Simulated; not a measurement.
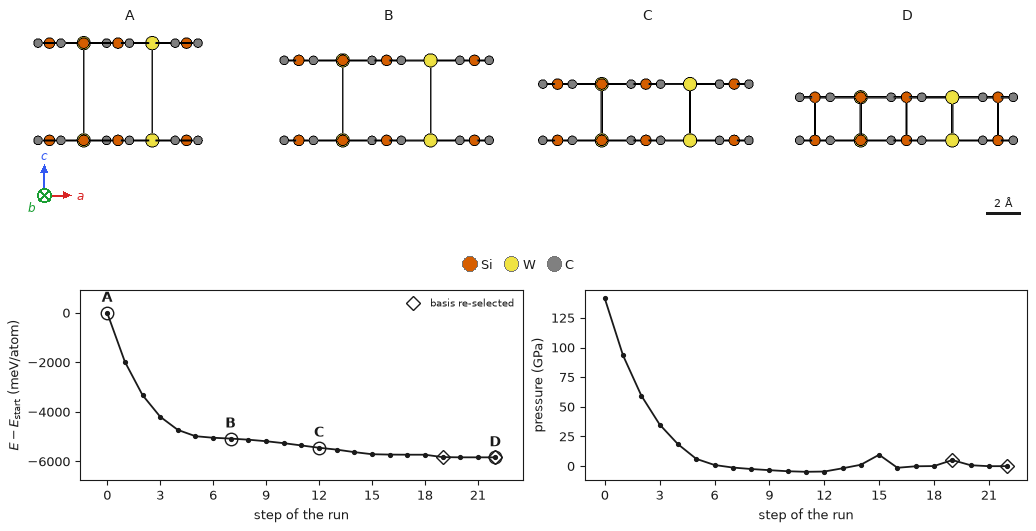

Frames of a relaxation of solid Si3WC2 (a generated structure, set up in P6/mmm) (coarse preliminary run), marked on the history of the run. A ball-and-stick model of the cell of the calculation, seen along the b axis.

Method: DFT PBE, scalar-relativistic, plane waves, PAW. Set-up: plane-wave cutoff 420 eV; k-point mesh 6 × 6 × 4; occupations gaussian; smearing width 0.1 eV; no spin polarisation; cell and atoms relaxed; force threshold 0.04 eV/Å; at most 70 steps.

Q: What happens along the run?

A: Over 20 accepted moves (22 points after the start) the energy falls by 5834 meV per atom. All forces vanish by symmetry, so only the cell relaxes. The pressure goes from 141.40 to 0.01 GPa. At 2 points the geometry stayed and the basis and grid were re-selected for the new cell (energy shift of 96.8 meV per atom at most each time). The atoms keep their places relative to the cell (all moves are under 0.005 Å). The drawn cell changes as follows: a = b 4.679 → 6.245 Å (+33.5 %), c 5.747 → 2.547 Å (−55.7 %); the volume changes by −21.0 %. Among the contacts that change: Si–Si 5.747 → 2.547 Å, W–W 5.747 → 2.547 Å, C–W 2.701 → 3.606 Å, Si–W 2.339 → 3.123 Å. Near contacts open: C–W (2.70 → 3.61 Å). The space group stays P6/mmm (No. 191). Energy changes below include the shifts from bases selected anew. From step 0 to 7: volume +35.1 %, energy −5077 meV per atom. From step 7 to 12: volume −28.9 %, energy −370 meV per atom. From step 12 to 22: volume −17.8 %, energy −388 meV per atom.

Time and hardware: the PBE cell relaxation behind this (6 atoms in its input) took 3.5 min of wall time on one thread of Intel Xeon at 2.5 GHz (Skylake/Cascade Lake), with a peak memory of 0.41 GiB. Launch command: `dft run input.yaml --threads 1 --pin off --max-ram 2560MiB --backend cpu --events-out ev --progress --plain --runs-dir out`. The host was shared with other jobs. The program was a development build.
